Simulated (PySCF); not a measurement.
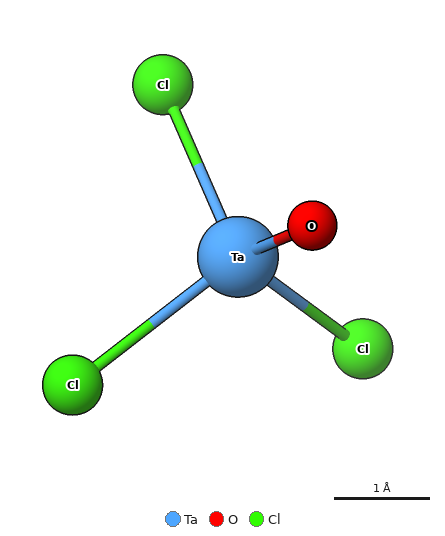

TaOCl3, before the relaxation. The picture is a ball-and-stick view, seen at a tilt.

The start comes from GFN2-xTB.

All numbers below come from PySCF, PBE0-D3(BJ)/def2-SVP geometry optimisation, gas phase.

```xyz
5

Ta    0.0019   -0.0016    0.1851
O     0.0092   -0.0172    1.8780
Cl    2.0328    0.0118   -0.6973
Cl   -1.0242    1.7635   -0.6690
Cl   -1.0196   -1.7566   -0.6968
```

### Where does the relaxation end?

The energy falls by 7.31 kcal/mol in 15 geometry steps. Largest force component: 1.7 eV/Å at the start, 0.025 eV/Å at the end. The largest move after the best rigid fit is that of Cl4, 0.19 Å. By element the largest moves are Cl 0.19 Å, Ta 0.13 Å, O 0.12 Å. Near-neighbour distances that change, for instance: Ta1–Cl3 2.214 → 2.290 Å, Ta1–O2 1.693 → 1.701 Å. Bond angles that change, for instance: Cl4–Ta1–Cl5 105.3° → 112.8°, Cl3–Ta1–Cl4 105.5° → 111.9°, O2–Ta1–Cl3 113.2° → 106.9°.

The structure at the end:

```xyz
5

Ta   -0.0055    0.0011    0.0587
O     0.0060   -0.0090    1.7595
Cl    2.1815    0.0017   -0.6205
Cl   -1.0995    1.9134   -0.5781
Cl   -1.0825   -1.9072   -0.6196
```

The end point in the same view:

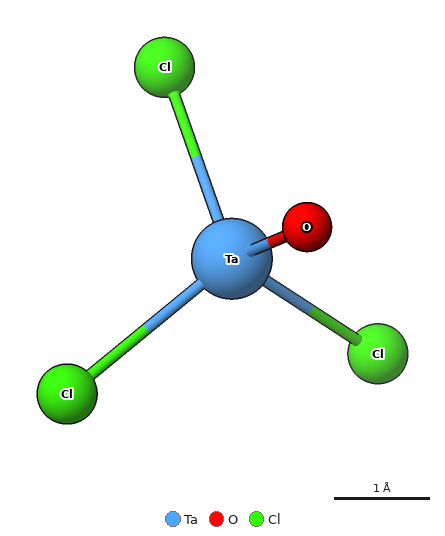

Cost: the PBE0-D3(BJ)/def2-SVP geometry optimisation behind this (5 atoms in its input) took 89 s on one thread (processor not recorded).
